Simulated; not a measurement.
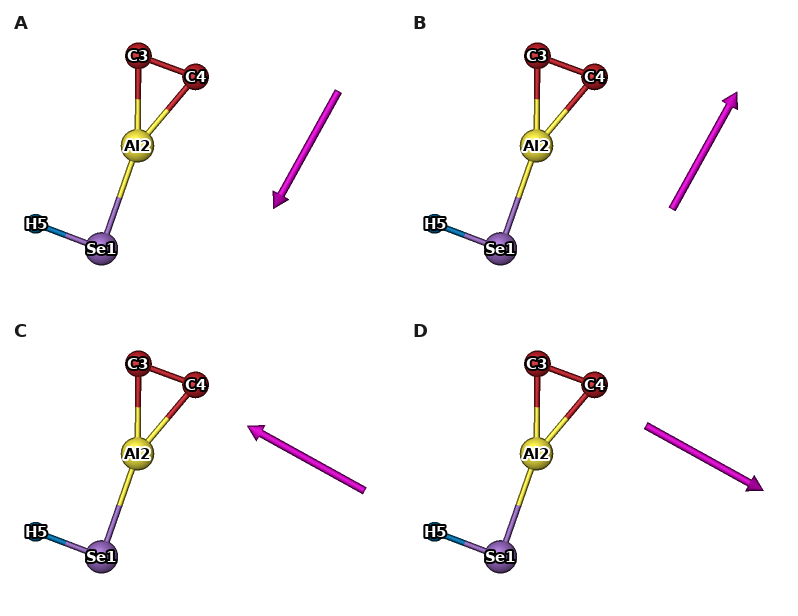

The same molecule four times, each with an arrow. The geometry was computed by an optimisation with PBE-D4/def2-SVP. No frequency run is at hand to confirm it as a minimum. Method: RKS PBE-D4/def2-SVP.

**Which arrow points along the dipole moment, from the negative to the positive end?**

A. The dipole moment is 4.46 D; it points from the side of C4 to the side of H5 (the outermost atoms at the two ends).

Timing: the run behind this (5 atoms in its input) took 4.7 s on 2 threads of Intel Xeon Platinum 8559C. The host was shared, and the program was a development build.
